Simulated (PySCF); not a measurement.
# CH10N3PSi2: what the fields show

| atom | x (Å) | y (Å) | z (Å) |
| --- | --- | --- | --- |
| C | -2.8002 | 1.0132 | 0.1144 |
| N | -1.9550 | 0.3326 | -0.4991 |
| Si | -0.2265 | 0.3781 | -0.2319 |
| N | 0.6400 | 1.1887 | -1.4857 |
| P | 0.2509 | 1.5510 | 1.6336 |
| N | 0.2077 | -1.2941 | -0.2653 |
| Si | 1.7746 | -1.9798 | -0.0261 |
| H | -3.8500 | 0.9354 | -0.1541 |
| H | -2.5557 | 1.7019 | 0.9349 |
| H | 0.5549 | 2.1895 | -1.5595 |
| H | 0.6292 | 0.7699 | -2.4010 |
| H | -0.2184 | 0.5750 | 2.4959 |
| H | 1.5494 | 1.0981 | 1.7344 |
| H | -0.5595 | -1.9250 | -0.4221 |
| H | 1.5860 | -3.4190 | -0.2099 |
| H | 2.2539 | -1.6856 | 1.3308 |
| H | 2.7118 | -1.4178 | -0.9992 |

Geometry: GFN2-xTB.

Level of theory: PySCF 2.14.0, PBE0/pcSseg-1, SCF density, gas phase, non-relativistic.

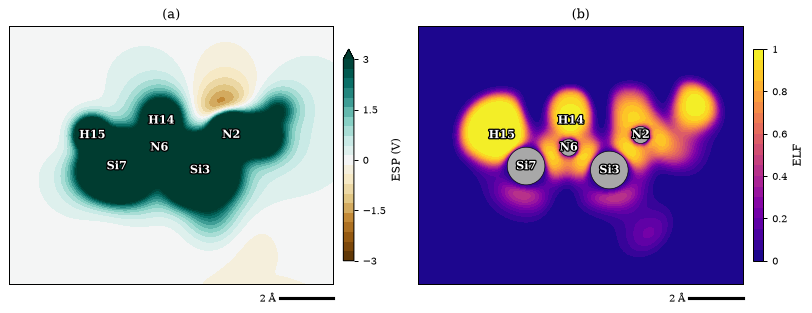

Figure 1. (a) molecular electrostatic potential; (b) ELF on the plane of atoms N6, Si7 and H15. Grey discs cover the atomic cores in the ELF map.

> Read the bonding off the picture.

Atoms in the plane: N, Si and H.
Si–N (1.75 Å): the ELF peaks at about 0.95 between the atoms (a polar covalent bond).
N–H (1.01 Å): the ELF climbs to about 1 towards the hydrogen, as it does in any bond to H; an ordinary covalent bond to hydrogen.
Si–H (1.46 Å): the ELF climbs to about 1 towards the hydrogen.
The ELF also peaks beside N2, away from the bonds: lone-pair regions.
In this plane, outside the dense part of the molecule, the potential is most negative (−1.6 V) near N2.

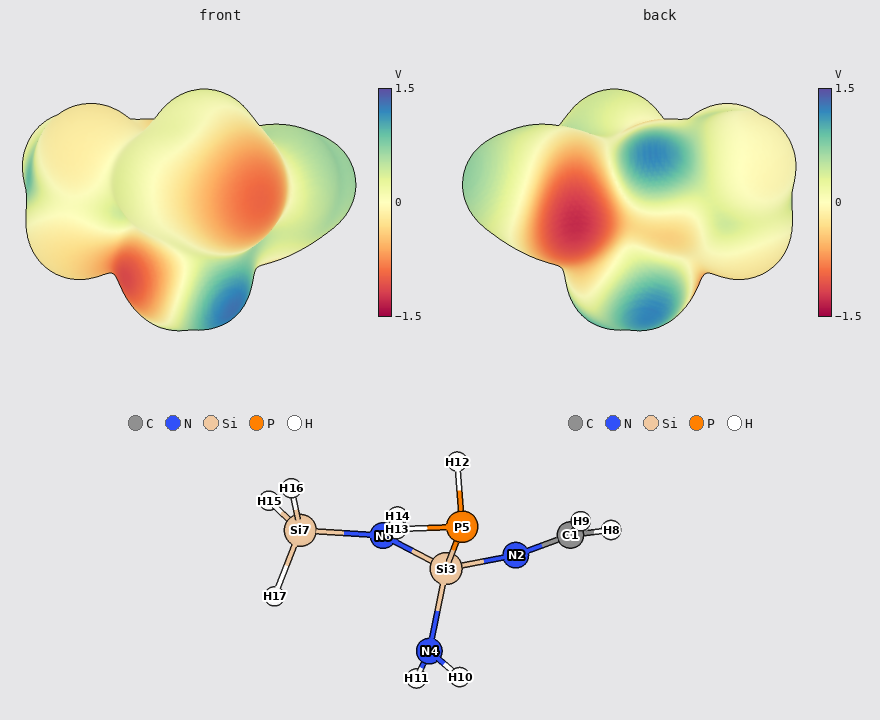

Figure 2. The molecular electrostatic potential painted on the density surface at 0.001 e/bohr³, seen from the front and from behind; red is negative and blue positive. The bare structure is drawn below in the same view.

> Where is the surface potential most negative and most positive?

The most negative region (about −1.3 V) lies over N2, the most positive (about +1.2 V) over H10, H11 and H14. N2 is a likely acceptor of a hydrogen bond.

> What dipole moment does the calculation give?

Its dipole moment is 1.13 D.

Timing: the PBE0/pcSseg-1 NMR shielding run behind this (17 atoms in its input) took 46 s of wall time on one thread of Arm Neoverse V1, with a peak memory of 0.85 GiB. The host was shared with other jobs.
